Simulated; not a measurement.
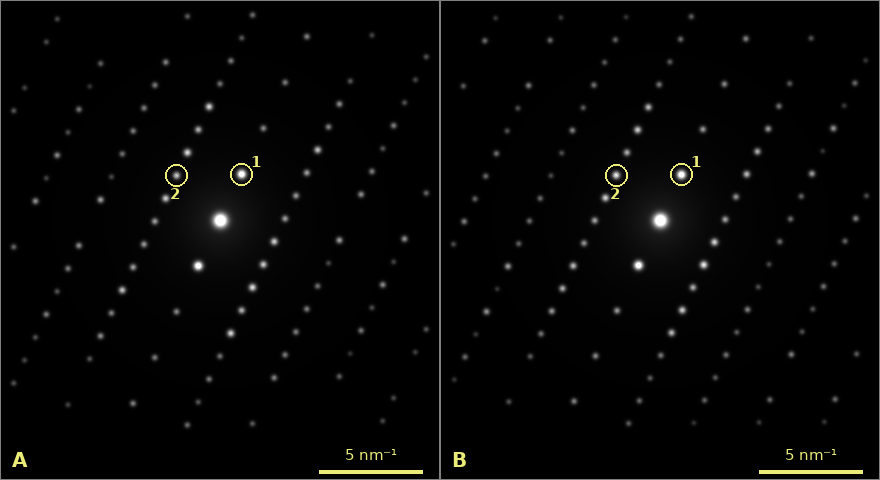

Kinematic electron diffraction patterns (200 kV, B = 0.5 Å², same scale) along [101] of the run's own cell, for the start and the end of one relaxation of Si3Br with the program, DFT PBE, scalar-relativistic, plane waves, PAW. k mesh 10×6×6. The start is a generated model structure, and the relaxation ends in the nearest stationary point of its symmetry, not necessarily the ground state. Spot 1 is 0 -2 0 and spot 2 is 1 -1 -1 in both.

Start structure:

```yaml
crystal:
  lattice:
    - [3.89532, 0.00000, 0.00000]
    - [0.00000, 5.33216, 6.18401]
    - [0.00000, -5.33216, 6.18401]
  atoms:
    - { symbol: Si, position: [0.25157, 0.06549, 0.17671] }
    - { symbol: Si, position: [0.74843, 0.17671, 0.06549] }
    - { symbol: Si, position: [0.25157, 0.67671, 0.56549] }
    - { symbol: Si, position: [0.74843, 0.56549, 0.67671] }
    - { symbol: Si, position: [0.69465, 0.28829, 0.78829] }
    - { symbol: Si, position: [0.30535, 0.78829, 0.28829] }
    - { symbol: Br, position: [0.08988, 0.14720, 0.64720] }
    - { symbol: Br, position: [0.91012, 0.64720, 0.14720] }
```

Which pattern belongs to the start structure, and which to the relaxed one?

Answer. A is the start: its cell gives d(1) = 4.038 Å, d(2) = 3.296 Å and an angle of 69.6°. B is the relaxed structure, with d(1) = 4.086 Å (+1.2 %), d(2) = 3.270 Å (-0.8 %) and 69.7°.

Name reflections whose intensity changes strongly on relaxation.

Answer. 2 2 -2, 2 -6 -2 come into sight; 2 1 -2 goes from 9.3 to 2.5 % of the strongest spot; 1 -2 -1 goes from 28 to 12 % of the strongest spot; 2 4 -2 goes from 4.2 to 9 % of the strongest spot.

Summarise the relaxation behind the change.

Answer. The volume changed by +0.9 % to 32.41 Å³ an atom; with the mean shift removed, the atoms moved by up to 0.30 Å relative to the cell; the space group stayed Aem2 (No. 39); the free energy fell by 2.9 meV an atom. Relaxed cell: a = 3.848 Å, b = 8.245 Å, c = 8.245 Å, α = 82.38°, β = 90.00°, γ = 90.00°.

The PBE cell relaxation behind this (8 atoms in its input) needed 8.7 min of wall time on one thread of Arm Neoverse V2, with a peak memory of 0.7 GiB. Launch command: `dft run input.yaml --threads 1 --pin off --max-ram 2560MiB --backend cpu --events-out ev --progress --plain --runs-dir out`. The host was shared with other jobs. The program was a development build.
